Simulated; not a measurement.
# States layer by layer in five layers of 2H-WS₂

The density of states of five layers of 2H-WS₂, projected onto the atoms of each layer (PBE-D3(BJ), 18 × 18 k-points in the plane). Symbols along the top name the layers, the dashed line is the valence edge. The brightest or darkest 1 % of values share one colour.

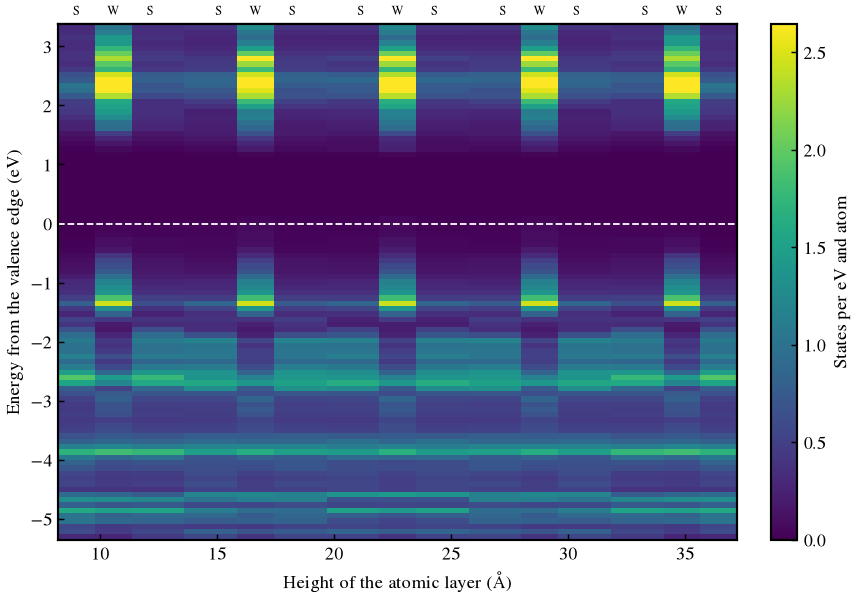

On this mesh of k-points the gap is 0.99 eV, and no layer has states in it. In the top 1 eV of the valence band five of the W layers have the most states per atom (0.41 per eV), in the lowest 1 eV of the conduction band five of the W layers (0.61). Only some of the empty bands were computed, so the map stops below the last of them and may lack states near its top. Spin–orbit coupling is left out.

The run (SCF, bands and DOS, PBE-D3(BJ), WS2, 15 atoms, k-mesh 18×18×1, cutoff 420 eV) took 85 s on 4 threads of Arm Neoverse V1, shared host.
